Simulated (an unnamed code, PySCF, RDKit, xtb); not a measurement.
# C4H11ClSi: a search for the lowest isomer, part 2 of 3

Given the formula C4H11ClSi and nothing else, which arrangement of the atoms is the most stable in the gas at 298.15 K, and what are its properties?

xtb, the unnamed code and PySCF; isolated molecules. The steps go on from the part before.

### 7 Are they minima? Harmonic frequencies

The lowest few in one piece go on as finalists (c385c, c765c, c765a drop out). Harmonic vibrations at B3LYP/6-31G* test each finalist and give the zero-point energy and the thermal terms. The first, c888b:

Contents of input.yaml:

```yaml
crystal:
  periodic: [false, false, false]
  atoms:
    - symbol: C
      position_ang: [-2.624429, 0.928668, -1.098904]
    - symbol: C
      position_ang: [-1.327870, 1.355546, -1.809328]
    - symbol: C
      position_ang: [0.507867, -0.602214, -0.192296]
    - symbol: C
      position_ang: [1.537391, 0.703111, -2.822554]
    - symbol: Cl
      position_ang: [-0.717153, -1.587832, -2.998223]
    - symbol: Si
      position_ang: [0.035005, 0.049041, -1.894891]
    - symbol: H
      position_ang: [-3.082419, 0.065589, -1.593907]
    - symbol: H
      position_ang: [-3.361486, 1.740370, -1.097114]
    - symbol: H
      position_ang: [-2.439737, 0.651867, -0.054355]
    - symbol: H
      position_ang: [-0.898375, 2.236673, -1.307972]
    - symbol: H
      position_ang: [-1.551628, 1.677718, -2.835529]
    - symbol: H
      position_ang: [1.281111, -1.374624, -0.267740]
    - symbol: H
      position_ang: [-0.353554, -1.039587, 0.323689]
    - symbol: H
      position_ang: [0.901404, 0.208541, 0.434377]
    - symbol: H
      position_ang: [1.267383, 1.038542, -3.829923]
    - symbol: H
      position_ang: [1.978229, 1.555463, -2.289714]
    - symbol: H
      position_ang: [2.309346, -0.068078, -2.920390]
basis:
  gaussian: {orbitals: 6-31G_st_-spherical.json}
hamiltonian: {xc: {name: B3LYP}}
scf: {lower_state_search: "off"}
phonons: {}
```

The basis set 6-31G* is read from a file made from the Basis Set Exchange's data (not shown).

On the command line:

```bash
dft run input.yaml --threads 2 --pin off --max-ram 4350MiB --events-out events.jsonl --progress --plain --runs-dir runs
```

What it wrote, cut to the lines that bear on the results:

```text
Warning: RAYON_NUM_THREADS=2 ignored (pool sized by the plan → 2); use --threads N
Functional definition: B3LYP
  name "B3LYP"
[...]
1398 factors; integrals over basis functions are off by at most 4.3e-4 eV
[...]
mean field -24730.37312839 eV, -908.8244496192 hartree, gradient 4.8e-6 eV, S^2 0.000000; 0 other end points of the search recorded, 0 dependent functions left out
[...]
Atom 14 at     1.267383     1.038542    -3.829923 Å, force    -0.000067     0.000032     0.000031 eV/Å
Atom 15 at     1.978229     1.555463    -2.289714 Å, force    -0.000110     0.000047     0.000014 eV/Å
Atom 16 at     2.309346    -0.068078    -2.920390 Å, force    -0.000015    -0.000007    -0.000124 eV/Å
Dipole moment:     0.188887     0.434357     0.287166 e Å
[...]
Checks for a lower state left out: stability, starts, cluster_reference, orbital_swaps, neighbouring_geometries, increment
```

Wall time 5.3 min (2 threads of Arm Neoverse V2, shared host).

### 8 Zero-point energy and free-energy terms

At 298.15 K and 1 atm, ideal gas, rigid rotor and harmonic oscillator:

| label | SMILES | spin | point group | lowest mode (cm⁻¹) | zero-point (kcal/mol) | G − E (kcal/mol) |
| --- | --- | --- | --- | --- | --- | --- |
| c888b | CC[Si](C)(C)Cl | singlet | C1 | 64 | 89.4 | 67.1 |
| c888a | CC[Si](C)(C)Cl | singlet | Cs | 61 | 89.4 | 67.4 |
| c385a | CCC[Si@H](C)Cl | singlet | C1 | 57 | 89.4 | 66.9 |

Chiral structures get −RT ln 2 for their mirror image.

### 9 Energies at the top level

Each finalist gets a single point at CCSD(T)/def2-SVP + MP2/def2-TZVPP - MP2/def2-SVP.

c888b, CCSD(T)/def2-SVP:

Contents of input.yaml:

```yaml
crystal:
  periodic: [false, false, false]
  atoms:
    - {symbol: C, position_ang: [-2.624429, 0.928668, -1.098904]}
    - {symbol: C, position_ang: [-1.327870, 1.355546, -1.809328]}
    - {symbol: C, position_ang: [0.507867, -0.602214, -0.192296]}
    - {symbol: C, position_ang: [1.537391, 0.703111, -2.822554]}
    - {symbol: Cl, position_ang: [-0.717153, -1.587832, -2.998223]}
    - {symbol: Si, position_ang: [0.035005, 0.049041, -1.894891]}
    - {symbol: H, position_ang: [-3.082419, 0.065589, -1.593907]}
    - {symbol: H, position_ang: [-3.361486, 1.740370, -1.097114]}
    - {symbol: H, position_ang: [-2.439737, 0.651867, -0.054355]}
    - {symbol: H, position_ang: [-0.898375, 2.236673, -1.307972]}
    - {symbol: H, position_ang: [-1.551628, 1.677718, -2.835529]}
    - {symbol: H, position_ang: [1.281111, -1.374624, -0.267740]}
    - {symbol: H, position_ang: [-0.353554, -1.039587, 0.323689]}
    - {symbol: H, position_ang: [0.901404, 0.208541, 0.434377]}
    - {symbol: H, position_ang: [1.267383, 1.038542, -3.829923]}
    - {symbol: H, position_ang: [1.978229, 1.555463, -2.289714]}
    - {symbol: H, position_ang: [2.309346, -0.068078, -2.920390]}
basis:
  gaussian:
    orbitals: def2-SVP
correlation:
  method: ccsd_t
  frozen_orbitals: {C: 1, Cl: 5, H: 0, Si: 5}
```

On the command line:

```bash
dft run input.yaml --threads 2 --pin off --max-ram 4350MiB --events-out events.jsonl --progress --plain --runs-dir runs
```

What it wrote, cut to the lines that bear on the results:

```text
Warning: RAYON_NUM_THREADS=2 ignored (pool sized by the plan → 2); use --threads N
Functional definition: HF
  name "HF"
[...]
1485 factors; integrals over basis functions are off by at most 1.2e-3 eV
[...]
mean field -24654.95161884 eV, -906.0527602658 hartree, gradient 2.1e-6 eV, S^2 0.000000; 0 other end points of the search recorded, 0 dependent functions left out
14 core orbitals not correlated: weight in the atoms' cores, before any rotation towards them, 1.000 or more for the frozen orbitals, at most 0.000 for the correlated occupied ones
reference -24654.95161884 eV, -906.0527602658 hartree; 19, 19 occupied and 114, 114 virtual orbitals, 1485 factors
second order -22.07688741 eV of doubles, -0.00000000 eV of singles
cycle   1  -23.64402860 eV  change    -1.6e0 eV  update   9.2e-2
[...]
cycle   7  -24.29947300 eV  change   -3.0e-5 eV  update   4.3e-5
perturbative correction -0.67509520 eV, -0.0248092909 hartree
Total energy: -24679.92618704 eV, -906.9705587188 hartree
```

It took 47 s on 2 threads of Arm Neoverse V2, shared host; peak memory 1.2 GiB.

### 10 c888b at MP2/def2-TZVPP

input.yaml, as its differences from that of step 9:

```diff
@@ -22,5 +22,5 @@
   gaussian:
-    orbitals: def2-SVP
+    orbitals: def2-TZVPP
 correlation:
-  method: ccsd_t
+  method: mp2
   frozen_orbitals: {C: 1, Cl: 5, H: 0, Si: 5}
```

On the command line:

```bash
dft run input.yaml --threads 2 --pin off --max-ram 4350MiB --events-out events.jsonl --progress --plain --runs-dir runs
```

What it wrote, cut to the lines that bear on the results:

```text
Warning: RAYON_NUM_THREADS=2 ignored (pool sized by the plan → 2); use --threads N
[... 2 set-up lines as earlier in the session ...]
[...]
2067 factors; integrals over basis functions are off by at most 9.9e-4 eV
[...]
mean field -24666.78536587 eV, -906.4876424481 hartree, gradient 1.9e-6 eV, S^2 0.000000; 0 other end points of the search recorded, 0 dependent functions left out
14 core orbitals not correlated: weight in the atoms' cores, before any rotation towards them, 1.000 or more for the frozen orbitals, at most 0.000 for the correlated occupied ones
reference -24666.78536587 eV, -906.4876424481 hartree; 19, 19 occupied and 329, 329 virtual orbitals, 2067 factors
second order -27.88231127 eV of doubles, -0.00000000 eV of singles
Total energy: -24694.66767714 eV, -907.5122984878 hartree
```

Wall time 17 s (2 threads of Arm Neoverse V2, shared host); peak memory 1.3 GiB.

### 11 c888a at CCSD(T)/def2-SVP

Contents of input.yaml:

```yaml
crystal:
  periodic: [false, false, false]
  atoms:
    - {symbol: C, position_ang: [-3.606512, 0.550730, 0.927336]}
    - {symbol: C, position_ang: [-2.321879, 1.400477, 0.986466]}
    - {symbol: C, position_ang: [-0.313720, -0.999489, 1.025919]}
    - {symbol: C, position_ang: [-1.072097, 0.338053, -1.678769]}
    - {symbol: Cl, position_ang: [0.785902, 1.956562, 0.390022]}
    - {symbol: Si, position_ang: [-0.816807, 0.600272, 0.168715]}
    - {symbol: H, position_ang: [-3.910391, 0.345300, -0.105991]}
    - {symbol: H, position_ang: [-4.443157, 1.064021, 1.415779]}
    - {symbol: H, position_ang: [-3.478645, -0.414373, 1.431847]}
    - {symbol: H, position_ang: [-2.066772, 1.621804, 2.031526]}
    - {symbol: H, position_ang: [-2.494302, 2.374149, 0.508497]}
    - {symbol: H, position_ang: [-1.105825, -1.753846, 0.937667]}
    - {symbol: H, position_ang: [0.596399, -1.415607, 0.580086]}
    - {symbol: H, position_ang: [-0.121224, -0.835201, 2.091920]}
    - {symbol: H, position_ang: [-1.890944, -0.369240, -1.861796]}
    - {symbol: H, position_ang: [-0.168482, -0.066979, -2.147455]}
    - {symbol: H, position_ang: [-1.319588, 1.278827, -2.182845]}
basis:
  gaussian:
    orbitals: def2-SVP
correlation:
  method: ccsd_t
  frozen_orbitals: {C: 1, Cl: 5, H: 0, Si: 5}
```

On the command line:

```bash
dft run input.yaml --threads 2 --pin off --max-ram 4350MiB --events-out events.jsonl --progress --plain --runs-dir runs
```

What it wrote, cut to the lines that bear on the results:

```text
Warning: RAYON_NUM_THREADS=2 ignored (pool sized by the plan → 2); use --threads N
[... 2 set-up lines as earlier in the session ...]
[...]
1486 factors; integrals over basis functions are off by at most 1.2e-3 eV
[...]
mean field -24654.92869972 eV, -906.0519180037 hartree, gradient 2.2e-6 eV, S^2 0.000000; 0 other end points of the search recorded, 0 dependent functions left out
14 core orbitals not correlated: weight in the atoms' cores, before any rotation towards them, 1.000 or more for the frozen orbitals, at most 0.000 for the correlated occupied ones
reference -24654.92869972 eV, -906.0519180037 hartree; 19, 19 occupied and 114, 114 virtual orbitals, 1486 factors
second order -22.07476833 eV of doubles, -0.00000000 eV of singles
cycle   1  -23.64229578 eV  change    -1.6e0 eV  update   9.1e-2
[...]
cycle   7  -24.29756842 eV  change   -3.0e-5 eV  update   4.4e-5
perturbative correction -0.67471876 eV, -0.0247954569 hartree
Total energy: -24679.90098689 eV, -906.9696326305 hartree
```

Wall time 47 s (2 threads of Arm Neoverse V2, shared host); peak memory 1.2 GiB.

### 12 Free energies and the winner

Energies in kcal/mol from c888b; G adds the thermal terms to the CCSD(T)/def2-SVP + MP2/def2-TZVPP - MP2/def2-SVP energy. The columns left of the relaxed level are at the tight-binding geometries.

| label | SMILES | spin | GFN2-xTB | HF/STO-3G | r2SCAN-D4/def2-SVP | B3LYP/6-31G* | HF/def2-SVP | MP2/def2-SVP | CCSD(T)/def2-SVP + MP2/def2-TZVPP - MP2/def2-SVP | G | share at equilibrium | T1 |
| --- | --- | --- | --- | --- | --- | --- | --- | --- | --- | --- | --- | --- |
| c888b | CC[Si](C)(C)Cl | singlet | 0.0 | 0.0 | 0.0 | 0.0 | 0.0 | 0.0 | 0.0 | 0.0 | 73.9 % | 0.008 |
| c888a | CC[Si](C)(C)Cl | singlet | -0.2 | 0.1 | 0.4 | 0.2 | 0.5 | 0.6 | 0.3 | 0.6 | 26.1 % | 0.008 |
| c385a | CCC[Si@H](C)Cl | singlet | -6.8 | 11.0 | 11.2 | 9.8 | 9.2 | 10.1 | 11.2 | 11.1 | < 0.1 % | 0.008 |

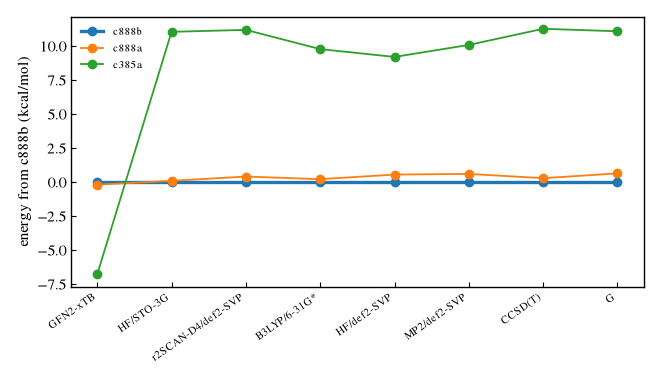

The finalists at each level, measured from c888b.

Lowest found: c888b, `CC[Si](C)(C)Cl`, a singlet of point group C1. Bond lengths: C1–C2 1.539 Å, C2–Si6 1.890 Å, C3–Si6 1.883 Å, C4–Si6 1.883 Å, Cl5–Si6 2.112 Å, C1–H7 1.095 Å, C1–H8 1.096 Å, C1–H9 1.096 Å, C2–H10 1.101 Å, C2–H11 1.099 Å, C3–H12 1.096 Å, C3–H13 1.095 Å, C3–H14 1.098 Å, C4–H15 1.096 Å, C4–H16 1.098 Å, C4–H17 1.096 Å. Some angles: C1–C2–Si6 115.9°, C2–Si6–C3 112.3°, C2–Si6–C4 111.0°, C2–Si6–Cl5 107.6°, C3–Si6–C4 111.4°, C3–Si6–Cl5 107.1°, C4–Si6–Cl5 107.2°, C1–C2–H10 109.9°, C1–C2–H11 109.9°, Si6–C2–H10 107.0°.

```xyz
17

C    -2.6244    0.9287   -1.0989
C    -1.3279    1.3555   -1.8093
C     0.5079   -0.6022   -0.1923
C     1.5374    0.7031   -2.8226
Cl   -0.7172   -1.5878   -2.9982
Si    0.0350    0.0490   -1.8949
H    -3.0824    0.0656   -1.5939
H    -3.3615    1.7404   -1.0971
H    -2.4397    0.6519   -0.0544
H    -0.8984    2.2367   -1.3080
H    -1.5516    1.6777   -2.8355
H     1.2811   -1.3746   -0.2677
H    -0.3536   -1.0396    0.3237
H     0.9014    0.2085    0.4344
H     1.2674    1.0385   -3.8299
H     1.9782    1.5555   -2.2897
H     2.3093   -0.0681   -2.9204
```

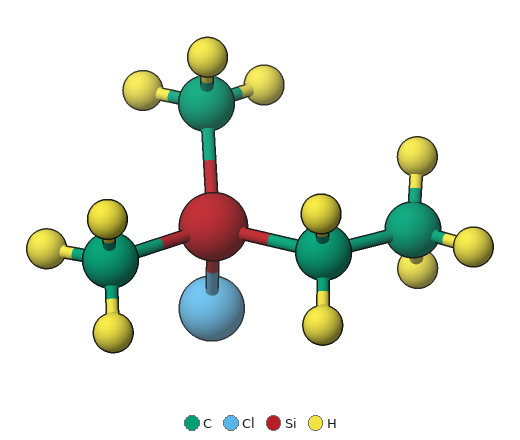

The lowest structure found, seen from a chosen angle (carbon teal, chlorine blue, silicon red, hydrogen yellow).

### 13 Density, orbitals and dipole (PBE0/def2-SVPD)

Contents of input.yaml:

```yaml
basis:
  gaussian: {orbitals: def2-SVPD}
crystal:
  periodic: [false, false, false]
  atoms:
    - {symbol: C, position_ang: [-2.624429, 0.928668, -1.098904]}
    - {symbol: C, position_ang: [-1.327870, 1.355546, -1.809328]}
    - {symbol: C, position_ang: [0.507867, -0.602214, -0.192296]}
    - {symbol: C, position_ang: [1.537391, 0.703111, -2.822554]}
    - {symbol: Cl, position_ang: [-0.717153, -1.587832, -2.998223]}
    - {symbol: Si, position_ang: [0.035005, 0.049041, -1.894891]}
    - {symbol: H, position_ang: [-3.082419, 0.065589, -1.593907]}
    - {symbol: H, position_ang: [-3.361486, 1.740370, -1.097114]}
    - {symbol: H, position_ang: [-2.439737, 0.651867, -0.054355]}
    - {symbol: H, position_ang: [-0.898375, 2.236673, -1.307972]}
    - {symbol: H, position_ang: [-1.551628, 1.677718, -2.835529]}
    - {symbol: H, position_ang: [1.281111, -1.374624, -0.267740]}
    - {symbol: H, position_ang: [-0.353554, -1.039587, 0.323689]}
    - {symbol: H, position_ang: [0.901404, 0.208541, 0.434377]}
    - {symbol: H, position_ang: [1.267383, 1.038542, -3.829923]}
    - {symbol: H, position_ang: [1.978229, 1.555463, -2.289714]}
    - {symbol: H, position_ang: [2.309346, -0.068078, -2.920390]}
hamiltonian: {xc: {name: PBE0}}
output: {forces: true, orbitals: {seedname: orbitals}}
```

On the command line:

```bash
dft run input.yaml --threads 2 --pin off --max-ram 4350MiB --events-out events.jsonl --progress --plain --runs-dir runs
```

What it wrote, cut to the lines that bear on the results:

```text
Warning: RAYON_NUM_THREADS=2 ignored (pool sized by the plan → 2); use --threads N
Functional definition: PBE0
  name "PBE0"
[...]
1911 factors; their error is unknown
[...]
mean field -24708.73378308 eV, -908.0292183469 hartree, gradient 3.7e-5 eV, S^2 0.000000; 0 other end points of the search recorded, 0 dependent functions left out
[...]
reference -24708.73382742 eV, -908.0292199762 hartree; 33, 33 occupied and 186, 186 virtual orbitals, 1911 factors
[...]
Atom 12 at    -0.353554    -1.039587     0.323689 Å, force    -0.123472    -0.057105     0.042242 eV/Å
Atom 13 at     0.901404     0.208541     0.434377 Å, force     0.036237     0.114193     0.036267 eV/Å
Atom 14 at     1.267383     1.038542    -3.829923 Å, force    -0.061069     0.032750    -0.123847 eV/Å
Atom 15 at     1.978229     1.555463    -2.289714 Å, force     0.020047     0.089487     0.087892 eV/Å
Atom 16 at     2.309346    -0.068078    -2.920390 Å, force     0.075575    -0.115554     0.000336 eV/Å
Dipole moment:     0.166052     0.409111     0.267778 e Å
```

Wall time 13 s (2 threads of Arm Neoverse V2, shared host); peak memory 0.77 GiB.

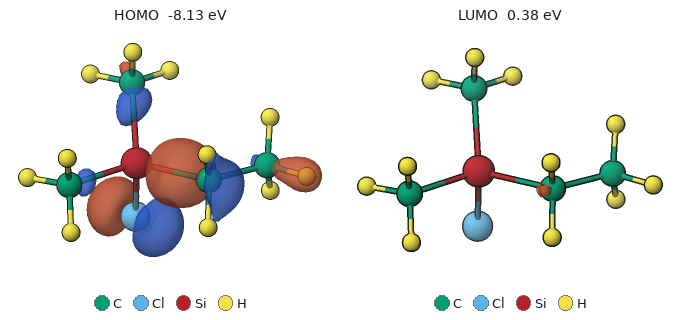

Frontier orbitals of this run, surfaces at ±0.2 Å^-3/2.

### 14 Frequencies after a tight-binding relaxation (GFN2-xTB)

Contents of start.xyz:

```xyz
17
c888b
C     -2.624429     0.928668    -1.098904
C     -1.327870     1.355546    -1.809328
C      0.507867    -0.602214    -0.192296
C      1.537391     0.703111    -2.822554
Cl    -0.717153    -1.587832    -2.998223
Si     0.035005     0.049041    -1.894891
H     -3.082419     0.065589    -1.593907
H     -3.361486     1.740370    -1.097114
H     -2.439737     0.651867    -0.054355
H     -0.898375     2.236673    -1.307972
H     -1.551628     1.677718    -2.835529
H      1.281111    -1.374624    -0.267740
H     -0.353554    -1.039587     0.323689
H      0.901404     0.208541     0.434377
H      1.267383     1.038542    -3.829923
H      1.978229     1.555463    -2.289714
H      2.309346    -0.068078    -2.920390
```

On the command line:

```bash
xtb start.xyz --gfn 2 --ohess tight
```

What it wrote, cut to the lines that bear on the results:

```text
[...]
         ::                     SUMMARY                     ::
         :::::::::::::::::::::::::::::::::::::::::::::::::::::
         :: total energy             -20.482053042763 Eh    ::
         :: gradient norm              0.000126489330 Eh/a0 ::
         :: HOMO-LUMO gap              6.370425718856 eV    ::
         ::.................................................::
         :: SCC energy               -20.725154947043 Eh    ::
         :: -> isotropic ES            0.026813582807 Eh    ::
         :: -> anisotropic ES          0.004717105558 Eh    ::
         :: -> anisotropic XC          0.009576085170 Eh    ::
         :: -> dispersion             -0.011696059390 Eh    ::
         :: repulsion energy           0.243101904280 Eh    ::
         :: add. restraining           0.000000000000 Eh    ::
         :: total charge              -0.000000000000 e     ::
         :::::::::::::::::::::::::::::::::::::::::::::::::::::
[...]
          | TOTAL ENERGY              -20.482053042939 Eh   |
          | TOTAL ENTHALPY            -20.330104046793 Eh   |
          | TOTAL FREE ENERGY         -20.377179561198 Eh   |
          | GRADIENT NORM               0.000126831780 Eh/α |
[...]
```

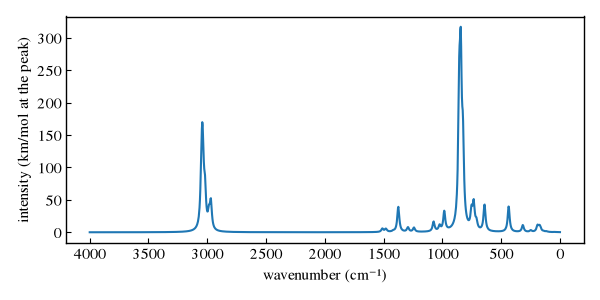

Harmonic infrared spectrum, unscaled, lines broadened by 10 cm⁻¹.

### 15 Electronic excitations (TD-B3LYP/def2-SVPD)

An in-house driver calls PySCF's response routines at TD-B3LYP/def2-SVPD; it has no typed input.

What it wrote:

```text
coarse grid: 14416 points
cycle   1  E = -908.3329770801  dE =  1.168e-01  |g| = 5.736e-01  |ddm| = 5.562e+00
cycle   2  E = -908.3062808225  dE =  2.670e-02  |g| = 6.545e-01  |ddm| = 1.596e+00
cycle   3  E = -908.4215248486  dE = -1.152e-01  |g| = 3.495e-02  |ddm| = 8.172e-01
cycle   4  E = -908.4217448775  dE = -2.200e-04  |g| = 2.150e-02  |ddm| = 9.260e-02
cycle   5  E = -908.4218697867  dE = -1.249e-04  |g| = 3.423e-03  |ddm| = 3.489e-02
cycle   6  E = -908.4218727365  dE = -2.950e-06  |g| = 1.095e-03  |ddm| = 7.464e-03
final grid: 127600 points
cycle   7  E = -908.5363171812  dE = -3.597e-05  |g| = 6.179e-03  |ddm| = 9.257e-02
cycle   8  E = -908.5363113183  dE =  5.863e-06  |g| = 7.717e-03  |ddm| = 1.814e-02
cycle   9  E = -908.5363272410  dE = -1.592e-05  |g| = 3.187e-04  |ddm| = 9.649e-03
cycle  10  E = -908.5363272661  dE = -2.509e-08  |g| = 1.429e-04  |ddm| = 8.921e-04
cycle  11  E = -908.5363272718  dE = -5.766e-09  |g| = 3.044e-05  |ddm| = 3.191e-04
cycle  12  E = -908.5363272721  dE = -2.381e-10  |g| = 6.087e-06  |ddm| = 6.310e-05
converged SCF energy = -908.5363272721

Static polarisability (au): isotropic 89.928, principal 85.747 89.678 94.360

Singlet excitations
state   eV       nm        f      main configurations
  1   7.2006    172.2   0.04061   H->L 0.98
  2   7.4248    167.0   0.06875   H-1->L 0.96
  3   7.6038    163.1   0.00066   H->L+1 0.68, H->L+2 0.26
  4   7.7802    159.4   0.00036   H-1->L+1 0.66, H-1->L+2 0.27
  5   7.8955    157.0   0.02375   H->L+2 0.66, H->L+1 0.28
  6   8.1374    152.4   0.00205   H->L+3 0.52, H-2->L 0.21, H-1->L+2 0.15
  7   8.1983    151.2   0.04652   H-1->L+2 0.53, H-1->L+1 0.24, H->L+3 0.11
  8   8.2645    150.0   0.00179   H-2->L 0.60, H->L+3 0.32

Triplet excitations (Tamm-Dancoff, eV): 7.0459 7.2402 7.3263
```

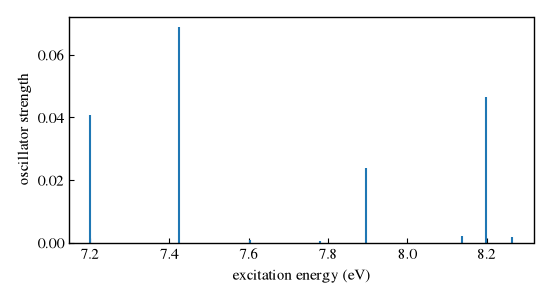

Vertical excitations as sticks.

The roots found:

| excited state | energy (eV) | strength |
| --- | --- | --- |
| 1 | 7.201 | 0.0406 |
| 2 | 7.425 | 0.0688 |
| 3 | 7.604 | 0.0007 |
| 4 | 7.780 | 0.0004 |
| 5 | 7.896 | 0.0238 |
| 6 | 8.137 | 0.0021 |
| 7 | 8.198 | 0.0465 |
| 8 | 8.264 | 0.0018 |

[end of part 2 of 3]
